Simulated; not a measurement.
**BClH2O: molecular dynamics**

Purpose: to follow the molecule's vibrations and see whether its bonds hold. The start is relaxed first. Runs: 100 steps of 1 fs under a Nosé-Hoover thermostat at 700 K; 100 steps of 0.5 fs at constant energy, with velocities drawn for 50 K; 100 steps of 1 fs under a Nosé-Hoover thermostat at 400 K. SMILES of the start: OBCl.

All numbers below are computed with an electronic-structure code (RKS CAM-B3LYP/def2-mTZVP).

### Step 1. Starting point

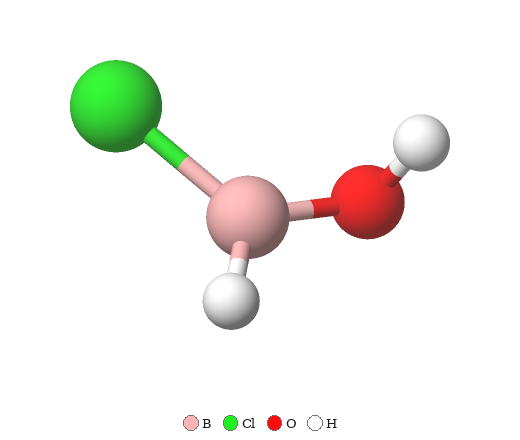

The starting structure, seen from a chosen angle (boron pink, chlorine green, oxygen red, hydrogen white).

Structure file:

```xyz
5

B     0.0000    0.0000    0.0000
Cl    0.0000    0.0000    1.8600
O     1.2211    0.0000   -0.7050
H     1.5209   -0.9519   -0.8599
H    -1.0305    0.0000   -0.5950
```

### Step 2. Preparing the start

Input file input.yaml:

```yaml
crystal:
  periodic: [false, false, false]
  atoms:
    - { symbol: B, position_ang: [0.0, 0.0, 0.0] }
    - { symbol: Cl, position_ang: [0.0, 0.0, 1.86] }
    - { symbol: O, position_ang: [1.2211, 0.0, -0.705] }
    - { symbol: H, position_ang: [1.5209, -0.9519, -0.8599] }
    - { symbol: H, position_ang: [-1.0305, 0.0, -0.595] }
basis:
  gaussian: { orbitals: def2-mTZVP }
hamiltonian:
  xc: cam_b3lyp
relax:
  f_tol: 0.02
  max_steps: 40
```

Command:

```sh
> dft run input.yaml --threads 1 --pin off --max-ram 2048MiB --backend cpu --events-out ev --progress --plain --runs-dir out
```

Output, cut to the lines that bear on the results:

```text
Warning: RAYON_NUM_THREADS=1 ignored (pool sized by the plan → 1); use --threads N
[...]
Functional definition: CAM-B3LYP
[...]
707 factors; integrals over basis functions are off by at most 4.1e-4 eV
213 factors; integrals over basis functions are off by at most 1.7e-6 eV
[...]
mean field -15280.69240332 eV, -561.5550881967 hartree, gradient 3.6e-5 eV, S^2 0.000000; 0 other end points of the search recorded, 0 dependent functions left out
[...]
reference -15280.69250811 eV, -561.5550920475 hartree; 16, 16 occupied and 55, 55 virtual orbitals, 707 factors
relax step   1: F+E_penalty+E_count = -15280.69240332 eV  Δ(F+E_penalty+E_count) = +0.000e0 eV  max|allowed force component| = 2.057e0 eV/Å  Δτ_max = 0.0000 Å  (24 SCF iters, accepted)
[...]
relax step   3: F+E_penalty+E_count = -15280.97124043 eV  Δ(F+E_penalty+E_count) = -9.893e-2 eV  max|allowed force component| = 6.340e-1 eV/Å  Δτ_max = 0.1274 Å  (31 SCF iters, accepted)
[...]
relax step   5: F+E_penalty+E_count = -15281.46232065 eV  Δ(F+E_penalty+E_count) = -2.664e-1 eV  max|allowed force component| = 7.174e-1 eV/Å  Δτ_max = 0.2000 Å  (30 SCF iters, accepted)
[...]
relax step   7: F+E_penalty+E_count = -15281.48653591 eV  Δ(F+E_penalty+E_count) = -1.177e-2 eV  max|allowed force component| = 3.427e-1 eV/Å  Δτ_max = 0.0217 Å  (25 SCF iters, accepted)
[...]
relax step   8: F+E_penalty+E_count = -15281.48784231 eV  Δ(F+E_penalty+E_count) = -1.306e-3 eV  max|allowed force component| = 3.406e-2 eV/Å  Δτ_max = 0.0045 Å  (25 SCF iters, accepted)
[...]
relax step   9: F+E_penalty+E_count = -15281.48786199 eV  Δ(F+E_penalty+E_count) = -1.968e-5 eV  max|allowed force component| = 1.718e-2 eV/Å  Δτ_max = 0.0013 Å  (20 SCF iters, accepted)
707 factors; integrals over basis functions are off by at most 6.2e-4 eV
213 factors; integrals over basis functions are off by at most 2.0e-6 eV
[...]
mean field -15281.48786199 eV, -561.5843207638 hartree, gradient 3.8e-5 eV, S^2 0.000000; 1 other end points of the search recorded, 0 dependent functions left out
[...]
reference -15281.48796441 eV, -561.5843245274 hartree; 16, 16 occupied and 55, 55 virtual orbitals, 707 factors
Total energy: -15281.48796441 eV, -561.5843245274 hartree
Atom 0 at    -0.056499    -0.061742    -0.082505 Å, force    -0.017182     0.004513     0.011979 eV/Å
Atom 1 at     0.142697    -0.169315     1.679336 Å, force     0.001040    -0.000162     0.000904 eV/Å
Atom 2 at     0.952354    -0.365315    -0.906861 Å, force     0.010599    -0.002855    -0.010185 eV/Å
Atom 3 at     1.769228    -0.638430    -0.466817 Å, force     0.008489    -0.002747    -0.000549 eV/Å
Atom 4 at    -1.096280     0.282902    -0.523053 Å, force    -0.002946     0.001251    -0.002149 eV/Å
Dipole moment:     0.221749    -0.069728    -0.057875 e Å
```

It took 23 s on 1 thread of Arm Neoverse V1, shared host; peak memory 0.14 GiB.

Relaxation path:

```tsv
step	energy from step 1 (eV)	largest force component (eV/Å)
1	0.0000	2.0570
2	-0.1799	1.2555
3	-0.2788	0.6340
4	-0.5036	1.4506
5	-0.7699	0.7174
6	-0.7824	0.6467
7	-0.7941	0.3427
8	-0.7954	0.0341
9	-0.7955	0.0172
```

Step 1 is the start.

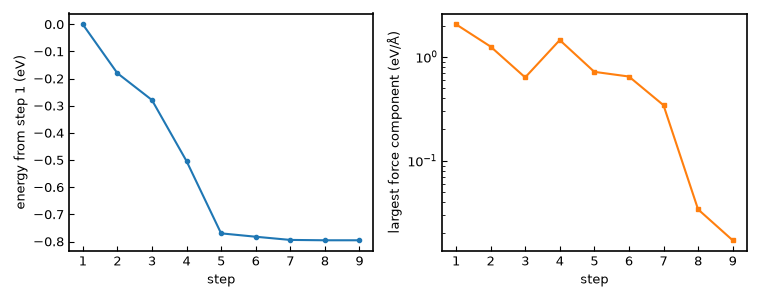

How energy and force went from step to step.

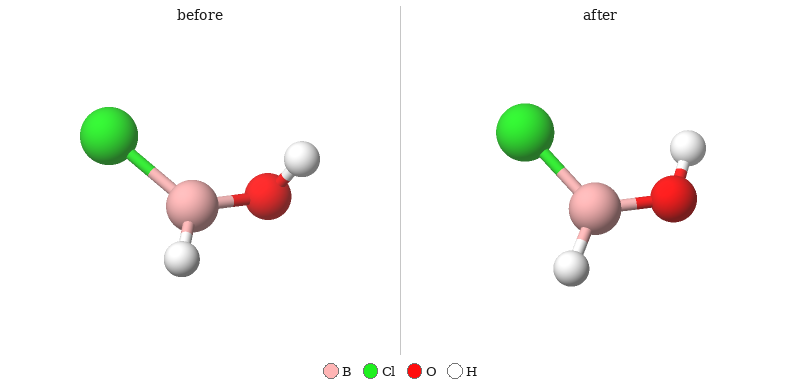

The structure before (left) and after (right), drawn at the same scale.

After: Bond lengths: B1–Cl2 1.776 Å, B1–O3 1.338 Å, O3–H4 0.967 Å, B1–H5 1.181 Å. Angles: Cl2–B1–O3 120.9°, Cl2–B1–H5 119.1°, O3–B1–H5 120.0°, B1–O3–H4 114.9°.

### Step 3. Run 1

100 steps of 1 fs under a Nosé-Hoover thermostat at 700 K, from the relaxed start.

Input file input.yaml:

```yaml
crystal:
  periodic: [false, false, false]
  atoms:
    - { symbol: B, position_ang: [-0.056499, -0.061742, -0.082505] }
    - { symbol: Cl, position_ang: [0.142697, -0.169315, 1.679336] }
    - { symbol: O, position_ang: [0.952354, -0.365315, -0.906861] }
    - { symbol: H, position_ang: [1.769228, -0.63843, -0.466817] }
    - { symbol: H, position_ang: [-1.09628, 0.282902, -0.523053] }
basis:
  gaussian: { orbitals: def2-mTZVP }
hamiltonian:
  xc: cam_b3lyp
md:
  timestep: 1.0
  n_steps: 100
  ensemble: nvt_nose_hoover
  temperature: 700.0
  initial_velocities: maxwell_boltzmann
  seed: 994701
```

Command:

```sh
> dft run input.yaml --threads 1 --pin off --max-ram 2048MiB --backend cpu --events-out ev --progress --plain --runs-dir out
```

Output, cut to the lines that bear on the results:

```text
Warning: RAYON_NUM_THREADS=1 ignored (pool sized by the plan → 1); use --threads N
[...]
[... 1 set-up line as earlier in the session ...]
[...]
704 factors; integrals over basis functions are off by at most 5.7e-4 eV
213 factors; integrals over basis functions are off by at most 2.0e-6 eV
[...]
mean field -15281.48786607 eV, -561.5843209137 hartree, gradient 3.7e-5 eV, S^2 0.000000; 0 other end points of the search recorded, 0 dependent functions left out
[...]
reference -15281.48796824 eV, -561.5843246681 hartree; 16, 16 occupied and 55, 55 virtual orbitals, 704 factors
md step     0: t =     0.00 fs  T =   700.0 K  F+E_penalty+E_count = -15281.48786607 eV  E_kin = 0.271446 eV  conserved = -15281.21642008 eV  (23 SCF iters)
[...]
md step    12: t =    12.00 fs  T =   299.4 K  F+E_penalty+E_count = -15281.33084779 eV  E_kin = 0.116086 eV  conserved = -15281.21527380 eV  (24 SCF iters)
[...]
md step    24: t =    24.00 fs  T =   427.7 K  F+E_penalty+E_count = -15281.37534555 eV  E_kin = 0.165863 eV  conserved = -15281.21315033 eV  (26 SCF iters)
[...]
md step    36: t =    36.00 fs  T =   341.3 K  F+E_penalty+E_count = -15281.33655186 eV  E_kin = 0.132359 eV  conserved = -15281.21212768 eV  (26 SCF iters)
[...]
md step    48: t =    48.00 fs  T =   422.6 K  F+E_penalty+E_count = -15281.36032540 eV  E_kin = 0.163871 eV  conserved = -15281.21355634 eV  (24 SCF iters)
md step    49: t =    49.00 fs  T =   373.4 K  F+E_penalty+E_count = -15281.33905667 eV  E_kin = 0.144806 eV  conserved = -15281.21212272 eV  (25 SCF iters)
md step    50: t =    50.00 fs  T =   366.7 K  F+E_penalty+E_count = -15281.33644228 eV  E_kin = 0.142193 eV  conserved = -15281.21285321 eV  (25 SCF iters)
```

### Step 4. The log goes on: dynamics from the start

The log, continued, cut to the lines that bear on the results:

```text
md step    51: t =    51.00 fs  T =   377.0 K  F+E_penalty+E_count = -15281.34162612 eV  E_kin = 0.146212 eV  conserved = -15281.21477057 eV  (23 SCF iters)
[...]
md step    63: t =    63.00 fs  T =   279.7 K  F+E_penalty+E_count = -15281.29285953 eV  E_kin = 0.108467 eV  conserved = -15281.21312539 eV  (26 SCF iters)
[...]
md step    75: t =    75.00 fs  T =   362.2 K  F+E_penalty+E_count = -15281.30812761 eV  E_kin = 0.140473 eV  conserved = -15281.21120863 eV  (26 SCF iters)
[...]
md step    87: t =    87.00 fs  T =   387.1 K  F+E_penalty+E_count = -15281.30266464 eV  E_kin = 0.150116 eV  conserved = -15281.21140873 eV  (25 SCF iters)
[...]
md step    99: t =    99.00 fs  T =   527.9 K  F+E_penalty+E_count = -15281.33151744 eV  E_kin = 0.204727 eV  conserved = -15281.21341246 eV  (25 SCF iters)
[...]
md step   100: t =   100.00 fs  T =   395.3 K  F+E_penalty+E_count = -15281.27561978 eV  E_kin = 0.153301 eV  conserved = -15281.21090292 eV  (24 SCF iters)
Total energy: -15281.27572185 eV, -561.5765247572 hartree
Atom 0 at    -0.049578    -0.028111    -0.041765 Å, force    -1.840298    -0.173324    -0.966600 eV/Å
Atom 1 at     0.149608    -0.175361     1.635080 Å, force     0.182362     0.027218     2.359368 eV/Å
Atom 2 at     0.935887    -0.365912    -0.841481 Å, force     2.153190    -0.671709    -1.037021 eV/Å
Atom 3 at     1.794105    -0.709023    -0.457870 Å, force    -1.495985     0.702159    -0.353893 eV/Å
Atom 4 at    -1.177053     0.214917    -0.450179 Å, force     1.000731     0.115655    -0.001853 eV/Å
Dipole moment:     0.264210    -0.079689    -0.027731 e Å
```

It took 3.4 min on 1 thread of Arm Neoverse V1, shared host; peak memory 0.13 GiB.

### Step 5. What the atoms did

One step in 6; energies are changes from step 0:

```tsv
time (fs)	T (K)	potential energy change (meV/atom)	conserved energy change (meV/atom)
0.0	700	0.0	0.00
6.0	227	37.6	0.92
12.0	299	31.4	0.23
18.0	360	27.2	0.49
24.0	428	22.5	0.65
30.0	252	36.3	0.39
36.0	341	30.3	0.86
42.0	483	19.7	0.45
48.0	423	25.5	0.57
54.0	307	35.5	0.80
60.0	384	29.9	0.17
66.0	311	37.3	0.92
72.0	538	20.6	0.19
78.0	330	38.8	0.61
84.0	378	36.5	0.77
90.0	519	27.2	0.34
96.0	673	18.7	0.88
100.0	395	42.4	1.10
```

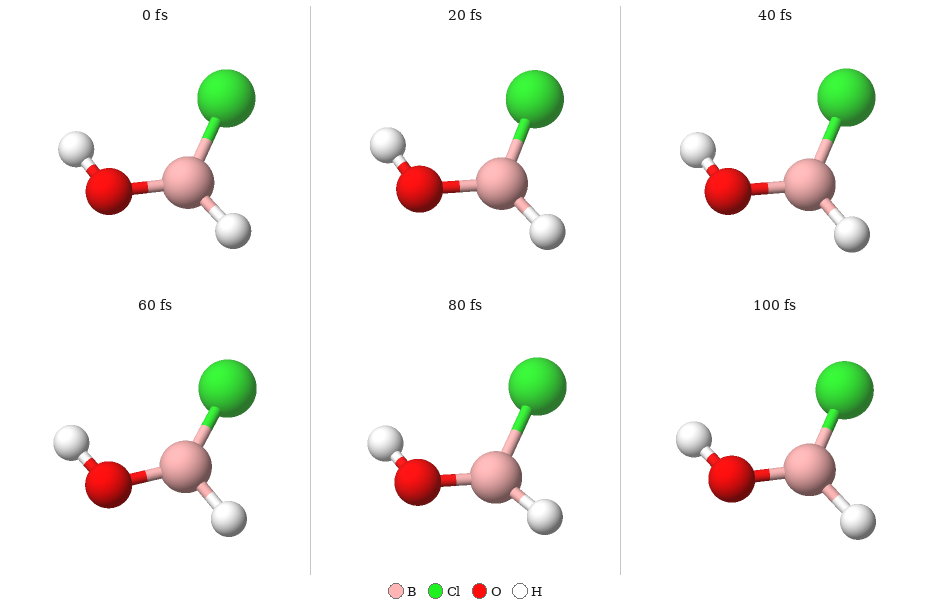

Six frames of the run, seen from a chosen angle. Sticks join atoms within a bonding distance in each frame.

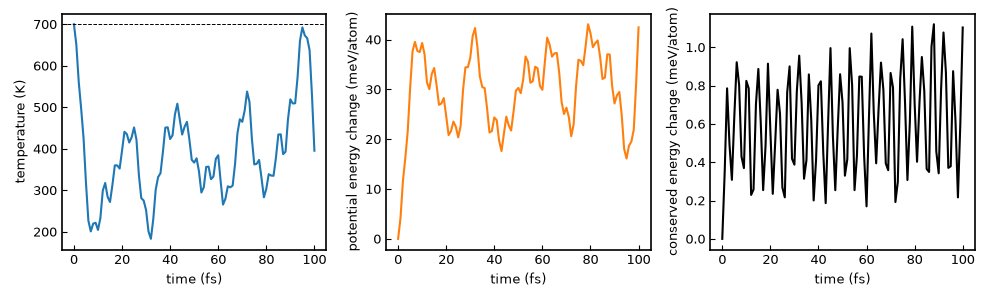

Time series of the run, each on its own scale. The dashed line is the set temperature.

### Step 6. Positions and forces

Extended XYZ, with forces in eV/Å:

```xyz
5
time_fs=12.0 T=299 dE=0.1570
B    -0.069   -0.065   -0.035   -0.018    0.521   -1.748
Cl    0.150   -0.172    1.641    0.098   -0.121    2.189
O     0.941   -0.378   -0.858   -0.406    0.298   -0.654
H     1.788   -0.437   -0.421    0.600   -0.421    0.275
H    -1.053    0.398   -0.486   -0.274   -0.278   -0.062
5
time_fs=25.0 T=451 dE=0.1018
B    -0.098   -0.020   -0.127    0.075   -0.842    1.262
Cl    0.158   -0.176    1.669   -0.377    0.312   -0.385
O     0.953   -0.371   -0.859    0.544   -0.028   -0.535
H     1.748   -0.655   -0.360   -0.638    0.312   -0.273
H    -1.193    0.191   -0.543    0.397    0.246   -0.068
5
time_fs=38.0 T=451 dE=0.1068
B    -0.094   -0.064   -0.110    0.505    0.171   -0.434
Cl    0.152   -0.171    1.692   -0.388    0.023   -0.927
O     0.965   -0.355   -0.914   -0.996   -0.097    0.876
H     1.657   -0.750   -0.370    0.538    0.030   -0.155
H    -1.109    0.294   -0.651    0.340   -0.127    0.640
5
time_fs=50.0 T=367 dE=0.1514
B    -0.026   -0.097   -0.062   -0.560    1.079    0.170
Cl    0.132   -0.164    1.682    0.361   -0.348    0.636
O     0.946   -0.362   -0.924    1.236   -0.470   -0.501
H     1.864   -0.633   -0.664   -1.384    0.277    0.121
H    -1.061    0.418   -0.386    0.348   -0.538   -0.427
5
time_fs=62.0 T=265 dE=0.2019
B     0.023   -0.042   -0.023   -1.455   -0.538   -2.384
Cl    0.124   -0.168    1.692    0.539    0.063    0.800
O     0.935   -0.381   -0.967   -1.045    0.696    0.567
H     1.784   -0.554   -0.606    1.690   -0.495    0.450
H    -1.045    0.175   -0.539    0.270    0.273    0.567
5
time_fs=75.0 T=362 dE=0.1797
B    -0.047   -0.045   -0.152   -0.499   -0.076    1.747
Cl    0.136   -0.170    1.724    0.007    0.091   -1.614
O     0.961   -0.373   -0.954    1.054   -0.328    0.351
H     1.825   -0.679   -0.553   -1.497    0.535   -0.385
H    -1.158    0.309   -0.495    0.936   -0.222   -0.099
5
time_fs=88.0 T=393 dE=0.1850
B    -0.091   -0.088   -0.109    0.364    1.339   -0.468
Cl    0.149   -0.170    1.693   -0.392   -0.181   -0.914
O     0.965   -0.352   -0.916   -1.872    0.185    0.037
H     1.651   -0.725   -0.395    1.625   -0.661    0.611
H    -1.033    0.463   -0.648    0.275   -0.682    0.734
5
time_fs=100.0 T=395 dE=0.2122
B    -0.050   -0.028   -0.042   -1.840   -0.173   -0.967
Cl    0.150   -0.175    1.635    0.182    0.027    2.359
O     0.936   -0.366   -0.842    2.153   -0.672   -1.037
H     1.794   -0.709   -0.458   -1.496    0.702   -0.354
H    -1.177    0.215   -0.450    1.001    0.116   -0.002
```

Reading of run 1. Against a set 700 K the second half averages 416 K with a spread of 111 K; 32 meV/atom has gone into potential energy, and a thermostat that acts over some 100 fs has not made it up in 100 fs. The conserved energy strays from its start by at most 1.12 meV/atom, 3.7 % of the mean kinetic energy, fair for a step of 1 fs. The bonds all hold.

### Step 7. Run 2

100 steps of 0.5 fs at constant energy, with velocities drawn for 50 K, from the relaxed start.

Changes to input.yaml since step 3:

```diff
@@ -13,7 +13,7 @@
 md:
-  timestep: 1.0
+  timestep: 0.5
   n_steps: 100
-  ensemble: nvt_nose_hoover
-  temperature: 700.0
+  ensemble: nve
+  temperature: 50.0
   initial_velocities: maxwell_boltzmann
-  seed: 994701
+  seed: 622780
```

Command:

```sh
> dft run input.yaml --threads 1 --pin off --max-ram 2048MiB --backend cpu --events-out ev --progress --plain --runs-dir out
```

Output, cut to the lines that bear on the results:

```text
Warning: RAYON_NUM_THREADS=1 ignored (pool sized by the plan → 1); use --threads N
[...]
[... 1 set-up line as earlier in the session ...]
[...]
704 factors; integrals over basis functions are off by at most 5.7e-4 eV
213 factors; integrals over basis functions are off by at most 2.0e-6 eV
[...]
mean field -15281.48786607 eV, -561.5843209137 hartree, gradient 3.7e-5 eV, S^2 0.000000; 0 other end points of the search recorded, 0 dependent functions left out
[...]
reference -15281.48796824 eV, -561.5843246681 hartree; 16, 16 occupied and 55, 55 virtual orbitals, 704 factors
md step     0: t =     0.00 fs  T =    50.0 K  F+E_penalty+E_count = -15281.48786607 eV  E_kin = 0.019389 eV  conserved = -15281.46847707 eV  (23 SCF iters)
[...]
md step    12: t =     6.00 fs  T =    13.5 K  F+E_penalty+E_count = -15281.47355642 eV  E_kin = 0.005237 eV  conserved = -15281.46831899 eV  (22 SCF iters)
[...]
md step    24: t =    12.00 fs  T =    28.6 K  F+E_penalty+E_count = -15281.47947264 eV  E_kin = 0.011087 eV  conserved = -15281.46838525 eV  (22 SCF iters)
[...]
md step    36: t =    18.00 fs  T =    30.3 K  F+E_penalty+E_count = -15281.48017695 eV  E_kin = 0.011752 eV  conserved = -15281.46842450 eV  (25 SCF iters)
[...]
md step    48: t =    24.00 fs  T =    16.6 K  F+E_penalty+E_count = -15281.47475463 eV  E_kin = 0.006456 eV  conserved = -15281.46829906 eV  (20 SCF iters)
md step    49: t =    24.50 fs  T =    20.8 K  F+E_penalty+E_count = -15281.47639070 eV  E_kin = 0.008059 eV  conserved = -15281.46833136 eV  (20 SCF iters)
md step    50: t =    25.00 fs  T =    26.5 K  F+E_penalty+E_count = -15281.47866867 eV  E_kin = 0.010281 eV  conserved = -15281.46838806 eV  (22 SCF iters)
```

### Step 8. The output, continued: dynamics from the start

Output, continued, cut to the lines that bear on the results:

```text
md step    51: t =    25.50 fs  T =    31.7 K  F+E_penalty+E_count = -15281.48071229 eV  E_kin = 0.012274 eV  conserved = -15281.46843802 eV  (23 SCF iters)
[...]
md step    63: t =    31.50 fs  T =    26.8 K  F+E_penalty+E_count = -15281.47878529 eV  E_kin = 0.010393 eV  conserved = -15281.46839208 eV  (23 SCF iters)
[...]
md step    75: t =    37.50 fs  T =    18.7 K  F+E_penalty+E_count = -15281.47556580 eV  E_kin = 0.007246 eV  conserved = -15281.46832008 eV  (20 SCF iters)
[...]
md step    87: t =    43.50 fs  T =    43.0 K  F+E_penalty+E_count = -15281.48515615 eV  E_kin = 0.016687 eV  conserved = -15281.46846914 eV  (24 SCF iters)
[...]
md step    99: t =    49.50 fs  T =    11.3 K  F+E_penalty+E_count = -15281.47268929 eV  E_kin = 0.004384 eV  conserved = -15281.46830559 eV  (22 SCF iters)
[...]
md step   100: t =    50.00 fs  T =     9.6 K  F+E_penalty+E_count = -15281.47199595 eV  E_kin = 0.003714 eV  conserved = -15281.46828209 eV  (25 SCF iters)
Total energy: -15281.47209793 eV, -561.5837414452 hartree
Atom 0 at    -0.047025    -0.070093    -0.074932 Å, force    -0.443861     0.321450    -0.357700 eV/Å
Atom 1 at     0.140861    -0.168564     1.680956 Å, force     0.045119    -0.049240     0.063394 eV/Å
Atom 2 at     0.949559    -0.364174    -0.914673 Å, force    -0.311159     0.082959    -0.069156 eV/Å
Atom 3 at     1.750669    -0.615472    -0.459700 Å, force     0.696783    -0.256967     0.175540 eV/Å
Atom 4 at    -1.070367     0.304969    -0.544353 Å, force     0.013118    -0.098201     0.187921 eV/Å
Dipole moment:     0.221914    -0.069707    -0.033480 e Å
```

It took 3.4 min on 1 thread of Arm Neoverse V1, shared host; peak memory 0.13 GiB.

### Step 9. The trajectory

One step in 6; energies are changes from step 0:

```tsv
time (fs)	T (K)	potential energy change (meV/atom)	total energy change (meV/atom)
0.0	50	0.0	0.00
3.0	27	1.8	0.03
6.0	14	2.9	0.03
9.0	18	2.5	0.01
12.0	29	1.7	0.02
15.0	27	1.8	0.04
18.0	30	1.5	0.01
21.0	17	2.6	0.02
24.0	17	2.6	0.04
27.0	31	1.5	0.02
30.0	36	1.1	0.01
33.0	13	2.9	0.04
36.0	17	2.6	0.03
39.0	32	1.4	0.01
42.0	36	1.1	0.02
45.0	25	2.0	0.03
48.0	24	2.1	0.01
50.0	10	3.2	0.04
```

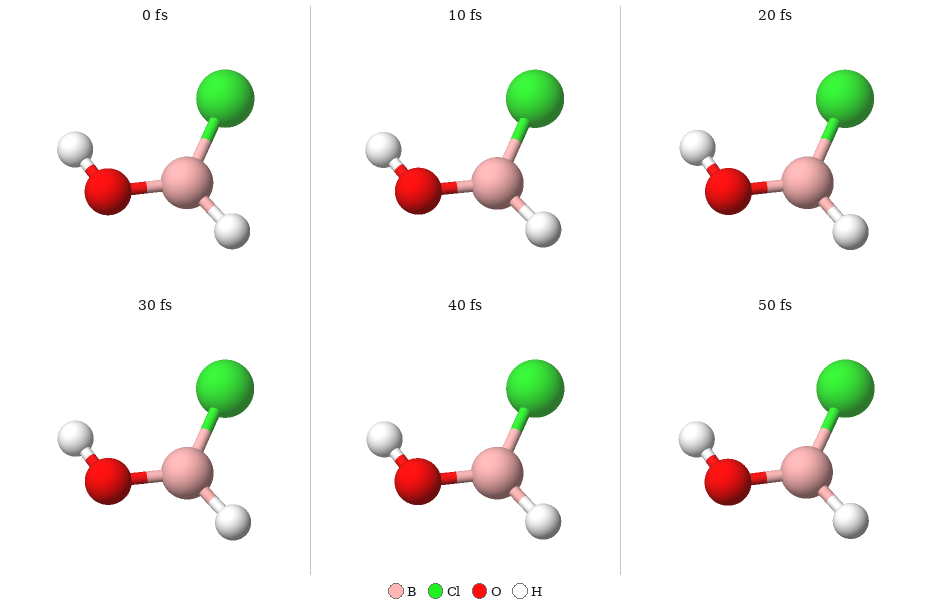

Six frames of the run, seen from a chosen angle. Sticks join atoms within a bonding distance in each frame.

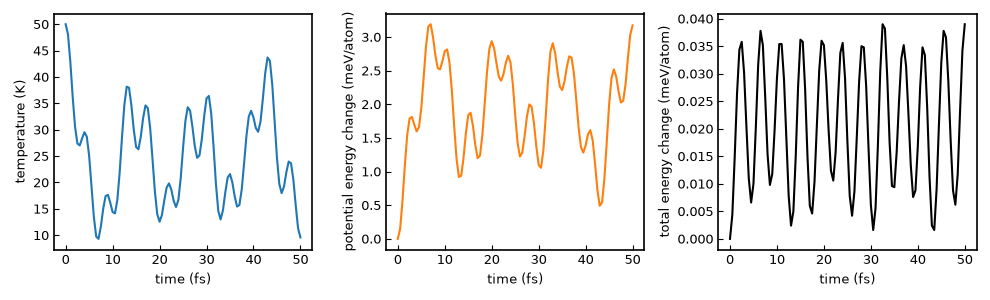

Time series of the run, each on its own scale.

[end of part 1 of 2]
